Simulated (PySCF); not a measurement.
## Electronic structure of CLaO$_{3}$ in real space

Input file:

```
mol = gto.M(atom='''
La     0.00000     0.00000    -0.57663
O      1.10928    -0.00000     1.41862
O     -1.10928     0.00000     1.41862
C      0.00000     0.00000     2.18143
O      0.00000     0.00000     3.38593''',
    basis={'La': 'lcecp-0-SVP', 'O': 'def2-SVP', 'C': 'def2-SVP'},
    ecp={'La': 'lcecp-0-SVP'},
    charge=0, spin=0)
mf = dft.RKS(mol, xc='PBE0')
mf.grids.atom_grid = (75, 302)  # f atoms: at least (60, 302), unpruned
mf = mf.density_fit()  # La AutoAux, O def2-universal-JKFIT, C def2-universal-JKFIT
mf.conv_tol = 1e-09; mf.max_cycle = 55
mf.kernel(dm0)
```

Command:

```sh
OMP_NUM_THREADS=2 python run.py
```

Core potentials replace the inner electrons of La.

The calculation used PySCF, RKS PBE0, La lcecp-0-SVP with ECP47, O def2-SVP, C def2-SVP; non-relativistic Hamiltonian with scalar-relativistic core potentials where named; density fitting.

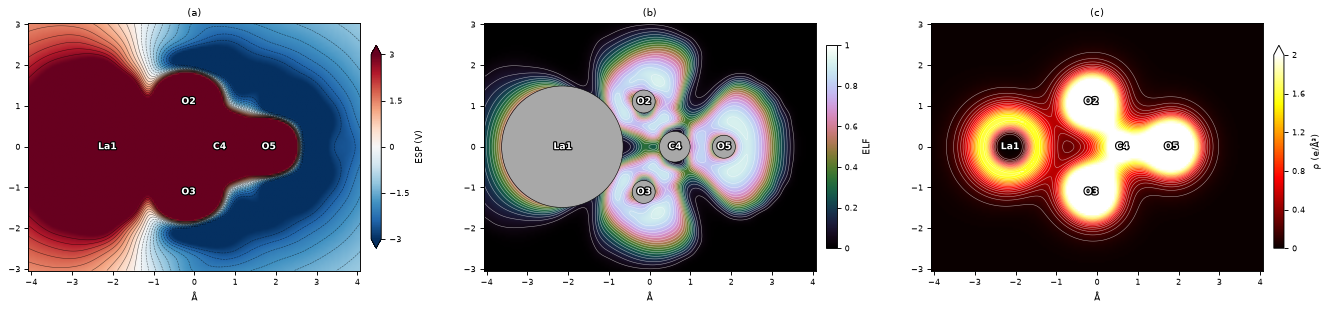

Figure 1. (a) molecular electrostatic potential; (b) ELF; (c) electron density on the molecular plane. Grey discs cover the atomic cores in the ELF map.

### Interpret the plot.

Atoms in the plane: La, O and C.
C–O (1.20 Å): ρ is about 3.4 e/Å³ halfway; the ELF peaks at about 0.80 between the atoms: a short, multiple covalent bond.
La–O (2.28 Å): ρ at the midpoint is about 0.57 e/Å³; the ELF is about 0.30 at the midpoint; an ionic contact with no shared pair.
C–La (2.76 Å): ρ at the midpoint is about 0.27 e/Å³; the ELF is about 0.05 at the midpoint.
C–O (1.35 Å): ρ at the midpoint is about 2.4 e/Å³, with its minimum of 2.1 e/Å³ about 0.5 Å from C; the ELF peaks at about 0.85 between the atoms: a shared but strongly polarised pair.
The ELF also peaks beside O5, away from the bonds: lone-pair regions.
In this plane, outside the dense part of the molecule, the potential is most negative (−4.7 V) near O5.

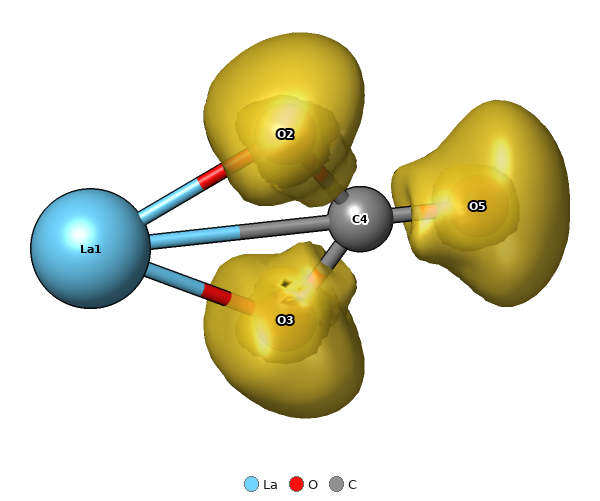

Figure 2. Isosurface of the electron localisation function at 0.75 (yellow), seen at a tilt. Only the valence region is drawn (cores and ρ < 0.01 e/Å³ removed).

### Where are the electrons localised?

The surface consists of three regions on O in which the atom's valence shell and bonds are merged.

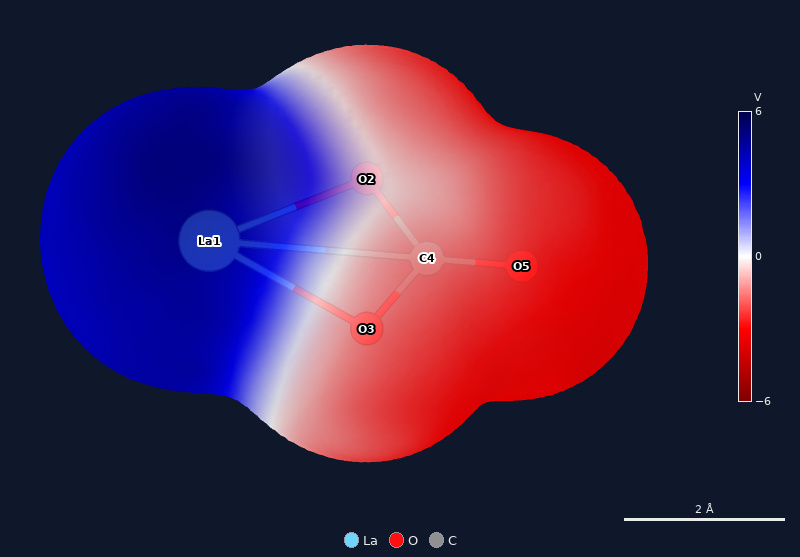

Figure 3. The molecular electrostatic potential painted on the density surface at 0.002 e/bohr³, seen at a tilt; red is negative and blue positive.

### Where is the surface potential most negative and most positive?

The most negative region (about −3.3 V, or −76 kcal/mol for a unit charge) lies over O5, the most positive (about +5.1 V, or +118 kcal/mol for a unit charge) over La1. O5 is a likely acceptor of a hydrogen bond.

### How polar is the molecule by this calculation?

Its dipole moment is 13.52 D.

Run time: the PySCF run behind this (5 atoms in its input) took 9.3 s on 2 threads of Arm Neoverse V1. The host was shared with other jobs.
